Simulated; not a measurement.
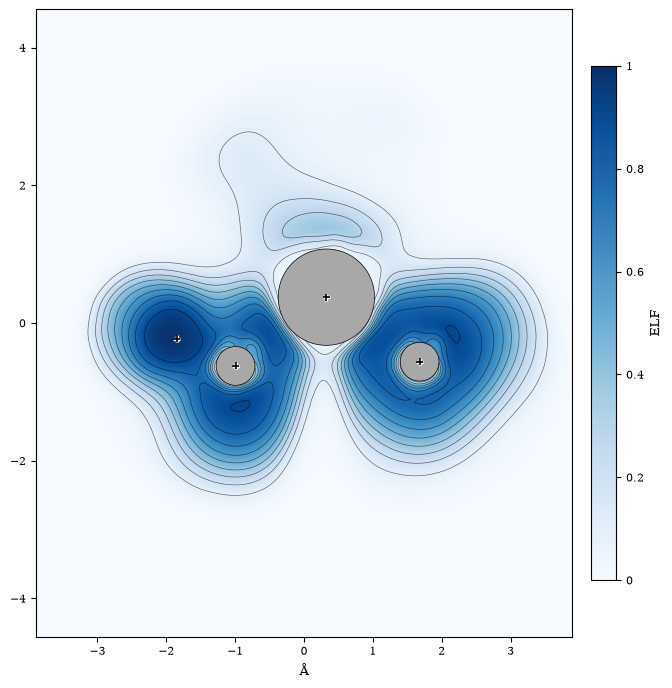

The electron localisation function on a plane through atoms (crosses mark nuclei in the plane; grey discs cover the cores).

These are results of isolated molecule in a Gaussian basis; Kohn-Sham density functional theory, functional PBE0, not measurements.

Candidates:
A. CHCuFGaO
B. C₂H₅O₃ (doublet)
C. H₄O₂SSi

> Which candidate gave the map?

Candidate C: H₄O₂SSi on the plane of atoms O1, Si4 and O2, which holds O, Si and H. Si–O (1.65 Å): the ELF peaks at about 0.85 between the atoms (a polar covalent bond). O–H (0.96 Å): the ELF climbs to about 1 towards the hydrogen, as it does in any bond to H (an ordinary covalent bond to hydrogen).

Cost: 3 timed runs behind this (inputs of 6 to 10 atoms) took 6.3 to 12 s of wall time each, on 2 threads of Arm Neoverse V1 or Arm Neoverse V2. The hosts were shared, and the program was a development build.
